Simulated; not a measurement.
**C2H4CuNS: density, localisation and related maps**

Input file:

```
crystal:
  periodic: [false, false, false]
  atoms:
    - {symbol: C, position_ang: [1.355072, -1.757618, 0.602420]}
    - {symbol: C, position_ang: [0.468353, -0.704154, 0.170792]}
    - {symbol: N, position_ang: [-0.237118, 0.131714, -0.172573]}
    - {symbol: Cu, position_ang: [-1.383387, 1.479529, -0.728634]}
    - {symbol: S, position_ang: [-2.724876, 2.986941, -1.403997]}
    - {symbol: H, position_ang: [0.940798, -2.254395, 1.481419]}
    - {symbol: H, position_ang: [1.475866, -2.489328, -0.198221]}
    - {symbol: H, position_ang: [2.331298, -1.339954, 0.854300]}
    - {symbol: H, position_ang: [-2.226006, 3.947244, -0.605506]}
basis:
  gaussian: {orbitals: def2-TZVPP}
hamiltonian: {xc: pbe0, dispersion: d4}
output: {orbitals: {seedname: orbitals}}
```

Run with:

```sh
dft run in.yaml --threads 4 --pin off --events-out ev --progress --plain --max-ram 10444MiB
```

Geometry: PBE0-D4/def2-TZVP.

Computed with RKS PBE0-D4/def2-TZVPP.

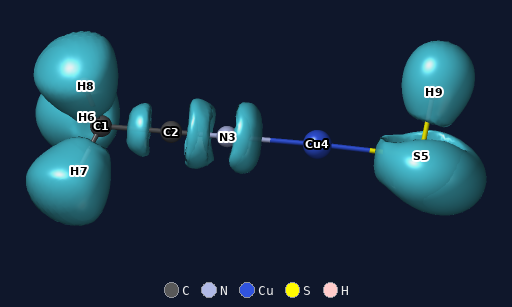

Figure 1. Isosurface of the electron localisation function at 0.8 (cyan), seen across its widest extent. Only the valence region is drawn (cores and ρ < 0.01 e/Å³ removed).

**Describe the localisation domains.**

The ELF exceeds this value in one region between bonded C–C atoms (shared pairs), one region between bonded C–N atoms (shared pairs), four regions around hydrogen nuclei, one lobe of the valence shell of N pointing towards Cu and one region wrapped around S (its valence shell).


C–N (1.15 Å): the ELF peaks at about 0.85 between the atoms: a short, multiple covalent bond. C–C (1.44 Å): the ELF peaks at about 0.95 between the atoms (a covalent bond).

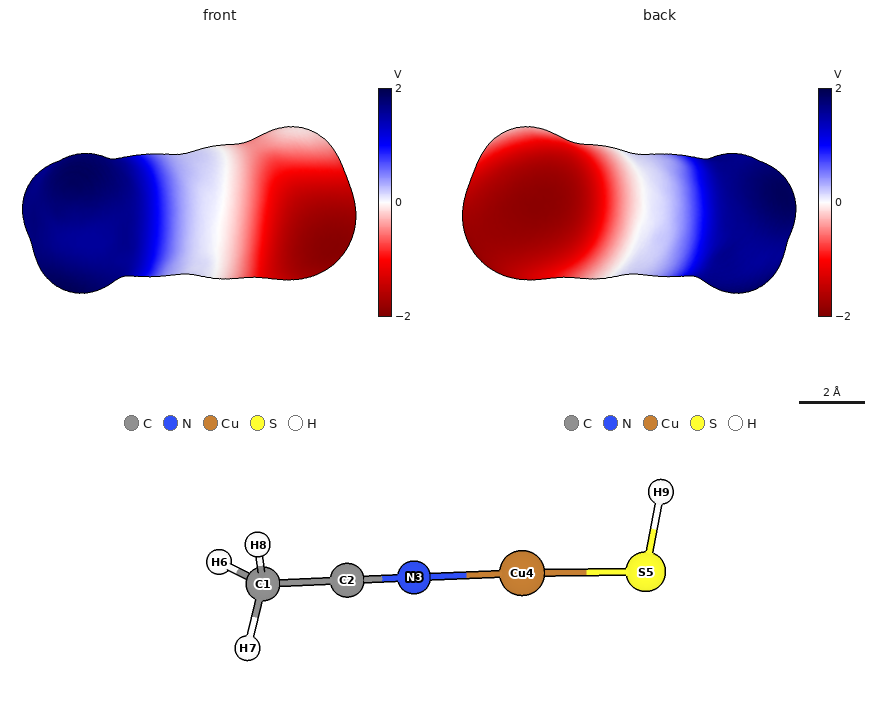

Figure 2. The molecular electrostatic potential painted on the density surface at 0.001 e/bohr³, seen from the front and from behind; the colour scale runs from red (negative) to blue (positive). The bare structure is drawn below in the same view.

**Where is the surface potential most negative and most positive?**

The most negative region (about −1.9 V) lies over S5, the most positive (about +1.9 V) over H6, H7 and H8.

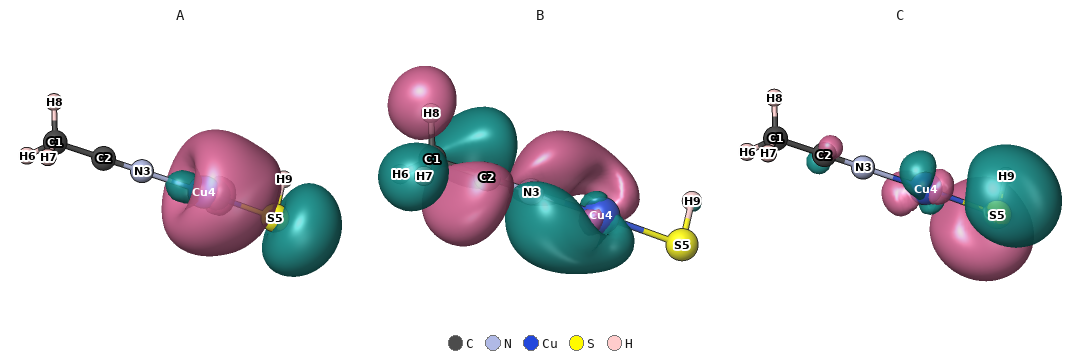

Figure 3. Three frontier orbitals at ±0.08 Å⁻³ᐟ² (teal and pink are the two phases), in no order.

**Order the three orbitals by energy and name them.**

A is the HOMO−1 (−6.32 eV). By Hirshfeld shares it lies mainly on Cu4 (about 50 %) and S5 (about 45 %). C is the HOMO (−5.39 eV). It lies mainly on S5 (about 75 %) and Cu4 (about 15 %). B is the LUMO (−0.82 eV). By Hirshfeld shares it lies mainly on C2 (about 35 %), N3 (about 30 %), Cu4 (about 15 %) and C1 (about 10 %); π-antibonding (π*) across C2–N3.

**What is the HOMO–LUMO gap?**

4.57 eV between the orbital energies.

Timing: the PBE0-D4/def2-TZVPP single point behind this (9 atoms in its input) needed 1.8 s of wall time on 4 threads of AMD EPYC 9R45. The host was shared, and the program was a development build.
